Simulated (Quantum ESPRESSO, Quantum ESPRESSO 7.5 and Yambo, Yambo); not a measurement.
**Excitons of WS2 (2H monolayer): kernels and approximations**

Wanted: excitons and ε₂ of WS2 (2H monolayer), with cost.

Program: Quantum ESPRESSO 7.5 and Yambo 5.3.0. Level of theory: PBE and many-body steps on it, plane waves. Results are calculated unless marked as measured.

## 1. The structure

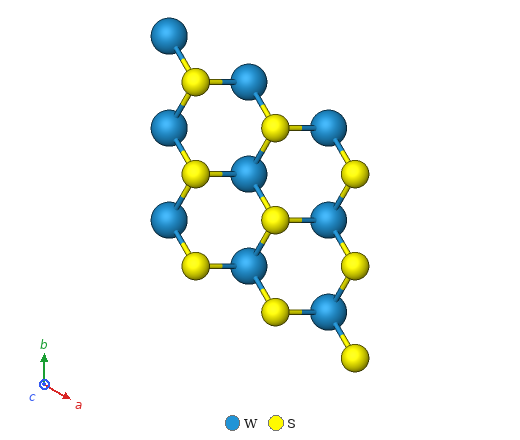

The cell as given, from above (tungsten blue, sulfur yellow). 3×3×1 cells are drawn.

The cell holds 3 atoms: 1 W and 2 S. Cell: a = 3.187 Å, b = 3.187 Å, c = 16.000 Å, α = 90.0°, β = 90.0°, γ = 120.0°. Vacuum lies along c.

Coordinates:

```cif
data_structure
_symmetry_space_group_name_H-M 'P 1'
_symmetry_Int_Tables_number 1
_cell_length_a 3.1869
_cell_length_b 3.1869
_cell_length_c 16.0000
_cell_angle_alpha 90.000
_cell_angle_beta 90.000
_cell_angle_gamma 120.000
_cell_volume 140.73
loop_
_atom_site_label
_atom_site_type_symbol
_atom_site_fract_x
_atom_site_fract_y
_atom_site_fract_z
_atom_site_occupancy
W1 W 0.33333 0.66667 0.50000 1
S2 S 0.66667 0.33333 0.59821 1
S3 S 0.66667 0.33333 0.40179 1
```

The structure was relaxed with PBE. The runs that relaxed it are not among those shown. Spin-orbit coupling is left out unless a step names it.

## 2. Empty states on the mesh, 6×6×1 mesh, 79 bands

This step: Quantum ESPRESSO 7.5; DFT, PBE, plane waves, norm-conserving pseudopotentials.

The sums over transitions need many empty states on a uniform mesh; this step solves for them.

Input file pw.in:

```
&control
  calculation = 'nscf'
  prefix = 'x'
  outdir = 'o'
  pseudo_dir = 'pseudo'
/
&system
  ibrav = 0
  nat = 3
  ntyp = 2
  ecutwfc = 62.0
  nbnd = 79
  force_symmorphic = .true.
/
&electrons
  conv_thr = 1e-9
  electron_maxstep = 80
  diago_full_acc = .true.
  diago_thr_init = 5e-6
/
ATOMIC_SPECIES
  W 183.84 W.upf
  S 32.06 S.upf
CELL_PARAMETERS angstrom
  3.1869316859 0.0000000000 0.0000000000
  -1.5934658430 2.7599638001 0.0000000000
  0.0000000000 0.0000000000 16.0000000000
ATOMIC_POSITIONS crystal
  W 0.3333333333 0.6666666667 0.5000000000
  S 0.6666666667 0.3333333333 0.5982131477
  S 0.6666666667 0.3333333333 0.4017868523
K_POINTS automatic
  6 6 1 0 0 0
```

Started as:

```bash
> OMP_NUM_THREADS=1 mpirun -n 8 pw.x -nk 4 -in pw.in > pw.out
```

What it wrote:

```text
Program PWSCF v.7.5 starts

     This program is part of the open-source Quantum ESPRESSO suite
     for quantum simulation of materials; please cite
         "P. Giannozzi et al., J. Phys.:Condens. Matter 21 395502 (2009);
         "P. Giannozzi et al., J. Phys.:Condens. Matter 29 465901 (2017);
         "P. Giannozzi et al., J. Chem. Phys. 152 154105 (2020);
     in publications or presentations arising from this work. More details at

     Atomic positions and unit cell read from directory:
     o/x.save/

     Message from routine setup:
[...]
26.1369  26.8727  26.9562  27.3946  27.6444  28.2501  28.9000  29.1070
    29.1360  29.5863  30.2448  30.9120  31.0944  31.1392  32.2435  32.4466
    32.4602  33.7400  33.8348  34.3653  34.4178  34.4609  34.8929

          k = 0.0000-0.5774 0.0000 (  7782 PWs)   bands (ev):

     [... further k-points ...]

     highest occupied, lowest unoccupied level (ev):     0.6479    2.4592

     XML data file, pseudopotentials, collected wavefunctions

=------------------------------------------------------------------------------=
   JOB DONE.
=------------------------------------------------------------------------------=
```

Elapsed: 6.2 s, on 8 MPI ranks of Arm Neoverse V2, shared host; peak memory 0.62 GiB; 47 s of CPU time.

Numbers from this step:

```
gap                                                           : 1.811 eV
k of the valence top                                          : 0.3333, 0.3333, 0
k of the conduction bottom                                    : 0.3333, 0.3333, 0
least direct gap                                              : 1.811 eV
k points computed                                             : 7
lowest point of the top converged band, above the valence top : 32.10 eV
```

On this mesh the gap is 1.811 eV.

The density comes from a self-consistent run that is not shown.

## 3. Conversion and set-up

This step: Yambo 5.3.0; conversion and set-up on PBE, plane waves, norm-conserving pseudopotentials.

The states are converted to the many-body program's format and the q mesh is built.

Started as:

```bash
> (cd o/x.save; p2y > p2y.log; mv SAVE ../..); yambo > setup.log
```

What it wrote:

```text
 Yambo, version 5.3.0

 [02] CORE Variables Setup
 =========================

  [02.01] Unit cells
  ==================

  Cell kind             :  HCP
  Atoms in the cell     :  W  S
  number of W  atoms    :  1
  number of S  atoms    :  2

  List of atomic masses
  Mass of W     :  183.8400
  Mass of S     :  32.06000

  List of atomic coordinates    : [cc]
  W1       : -0.36411E-09   3.4771       15.118      order 1
  S1       :   3.01121   1.73853  18.08734  order 2
  S2       :   3.01121   1.73853  12.14827  order 3

[...]
BZ  Q-points                                      :   36

 K/Q-points units:
 rlu = crystal or reduced units; cc = cartesian coordinates; iku = interal k-units

 Q [1]          [rlu]:  0.000000  0.000000  0.000000
 Q [2]          [rlu]:  0.66288E-17  0.16667       0.0000
 Q [3]          [rlu]:  0.13258E-16  0.33333       0.0000
 Q [4]          [rlu]: -0.19887E-16 -0.50000       0.0000
 Q [5]          [rlu]:  0.166667  0.166667  0.000000
 Q [6]          [rlu]:  0.166667  0.333333  0.000000
 Q [7]          [rlu]:  0.333333  0.333333  0.000000

  [03.01] X indexes
  =================

   [03.01.01] Sigma indexes
   ========================

 [06] Game Over & Game summary
```

## 4. Screening and self-energy, 6×6×1 mesh, 79 bands, screening to 108.8 eV

Now the one-shot GW correction: screening in the RPA, then the self-energy of the levels asked for.

This step: G0W0 on PBE, plane waves, norm-conserving pseudopotentials.

Input file gw1.in:

```
HF_and_locXC
gw0
dyson
ppa
em1d
rim_cut
rim_w
RandQpts= 3000000
RandGvec= 100 RL
CUTGeo= "slab z"
RandGvecW= 9 RL
EXXRLvcs= 62 Ry
VXCRLvcs= 248 Ry
Chimod= "HARTREE"
% BndsRnXp
 1 | 79 |
%
NGsBlkXp= 8 Ry
% LongDrXp
 1 | 1 | 0 |
%
% GbndRnge
 1 | 79 |
%
DysSolver= "n"
ExtendOut
PPAPntXp= 27.21138 eV
% QPkrange
 7 | 7 | 12 | 15 |
 1 | 1 | 12 | 15 |
%
```

Started as:

```bash
> OMP_NUM_THREADS=2 mpirun -n 4 yambo -F gw1.in -J gw1 -C gw1 > gw1.log
```

What it wrote:

```text
 Yambo, version 5.3.0

 [02] CORE Variables Setup
 =========================

  [... cell, symmetries and grids as in the set-up ...]

  [02.05] Energies & Occupations
  ==============================

  [X] === General ===
  [X] Electronic Temperature                        :  0.000000  0.000000 [eV K]
  [X] Bosonic    Temperature                        :  0.000000  0.000000 [eV K]
  [X] Finite Temperature mode                       : no
  [X] El. density                                   :  0.18475E+24 [cm-3]
[...]
QP @ state[ 1 ] b range                          :  12  15
  QP @ state[ 2 ] K range                          :   7   7
  QP @ state[ 2 ] b range                          :  12  15
  GF energies kind                                 : Perdew, Burke & Ernzerhof(X)+Perdew, Burke & Ernzerhof(C)
  GF WF`s kind                                     : Perdew, Burke & Ernzerhof(X)+Perdew, Burke & Ernzerhof(C)
  Xs energies kind                                 : Perdew, Burke & Ernzerhof(X)+Perdew, Burke & Ernzerhof(C)
  Xs WF`s kind                                     : Perdew, Burke & Ernzerhof(X)+Perdew, Burke & Ernzerhof(C)

 [14] Game Over & Game summary
```

Numbers from this step:

| Quantity | Value |
| --- | --- |
| G0W0 gap on the points computed | 2.857 eV |
| starting gap on the mesh | 1.811 eV |
| k of the valence top | 0.3333, 0.3333, 0 |
| k of the conduction bottom | 0.3333, 0.3333, 0 |
| least direct G0W0 gap on the computed points | 2.857 eV |

The gap on the mesh goes from 1.81 eV to 2.86 eV, a correction of +1.05 eV.

The gap opens by 1.045 eV; the next steps shift the empty bands rigidly by 1.045 eV.

## 5. Empty states on the mesh, 6×6×1 mesh, 29 bands

This step: Quantum ESPRESSO 7.5; DFT, PBE, plane waves, norm-conserving pseudopotentials.

Changes to pw.in since step 2:

```diff
@@ -11,3 +11,3 @@
   ecutwfc = 62.0
-  nbnd = 79
+  nbnd = 29
   force_symmorphic = .true.
```

Started as:

```bash
> OMP_NUM_THREADS=1 mpirun -n 8 pw.x -nk 4 -in pw.in > pw.out
```

What it wrote:

```text
[banner, memory and clock lines left out]
Program PWSCF v.7.5 starts

     Atomic positions and unit cell read from directory:
     o/x.save/

     Message from routine setup:
     using ibrav=0 with symmetry is DISCOURAGED, use correct ibrav instead

     bravais-lattice index     =            0
     lattice parameter (alat)  =       6.0224  a.u.
     unit-cell volume          =     949.7137 (a.u.)^3
     number of atoms/cell      =            3
     number of atomic types    =            2
     number of electrons       =        26.00
[...]
11.0970  11.0970  13.2148  13.3276  13.3276

          k = 0.0000 0.1925 0.0000 (  7875 PWs)   bands (ev):

[...]
11.6769  11.7595  12.2503  13.1979  13.4345

          k = 0.0000 0.3849 0.0000 (  7849 PWs)   bands (ev):

[...]
-3.8279  -2.4095  -1.2667  -0.9644  -0.5400   3.1980   3.2302   4.2637
     5.0843   7.2482   7.8721   7.9008   9.0578   9.0692  10.5274  11.0238
    12.1788  12.2740  12.6270  13.0613  14.6271

          k = 0.0000-0.5774 0.0000 (  7782 PWs)   bands (ev):

     [... further k-points ...]

     highest occupied, lowest unoccupied level (ev):     0.6479    2.4592

     XML data file, pseudopotentials, collected wavefunctions
```

Wall time 2.3 s (8 MPI ranks); peak memory 0.47 GiB.

This step gave:

```yaml
gap: 1.811 eV
k_of_the_valence_top: 0.3333, 0.3333, 0
k_of_the_conduction_bottom: 0.3333, 0.3333, 0
least_direct_gap: 1.811 eV
k_points_computed: 7
lowest_point_of_the_top_converged_band_above_the_valence_top: 12.30 eV
```

On this mesh the gap is 1.811 eV.

## 6. Conversion and set-up

This step: Yambo 5.3.0; conversion and set-up on PBE, plane waves, norm-conserving pseudopotentials.

Started as:

```bash
> (cd o/x.save; p2y > p2y.log; mv SAVE ../..); yambo > setup.log
```

What it wrote:

```text
 Yambo, version 5.3.0

 [02] CORE Variables Setup
 =========================

  [02.01] Unit cells
  ==================

  Cell kind             :  HCP
  Atoms in the cell     :  W  S
  number of W  atoms    :  1
  number of S  atoms    :  2

  List of atomic masses
  Mass of W     :  183.8400
  Mass of S     :  32.06000

  List of atomic coordinates    : [cc]
  W1       : -0.36411E-09   3.4771       15.118      order 1
  S1       :   3.01121   1.73853  18.08734  order 2
  S2       :   3.01121   1.73853  12.14827  order 3

[...]
BZ  Q-points                                      :   36

 K/Q-points units:
 rlu = crystal or reduced units; cc = cartesian coordinates; iku = interal k-units

 Q [1]          [rlu]:  0.000000  0.000000  0.000000
 Q [2]          [rlu]:  0.66288E-17  0.16667       0.0000
 Q [3]          [rlu]:  0.13258E-16  0.33333       0.0000
 Q [4]          [rlu]: -0.19887E-16 -0.50000       0.0000
 Q [5]          [rlu]:  0.166667  0.166667  0.000000
 Q [6]          [rlu]:  0.166667  0.333333  0.000000
 Q [7]          [rlu]:  0.333333  0.333333  0.000000

  [03.01] X indexes
  =================

   [03.01.01] Sigma indexes
   ========================

 [06] Game Over & Game summary
```

(Continued in part 2 of 5.)

[Paths, hosts, dates, memory and timing lines, banners, echoed tables and standing remarks are left out of the program output.]

[Logs are printed without paths, hosts, clocks, repeated set-up lines and the standing remarks that a program may print on its own settings, such as how far it seeks lower states.]

[Runs of the session that timed out or met a known fault of the program may be left out.]

[Hosts, paths, dates, database ids (printed as entryN), source tags and the programs' standing remarks are cut or masked in the printed files.]
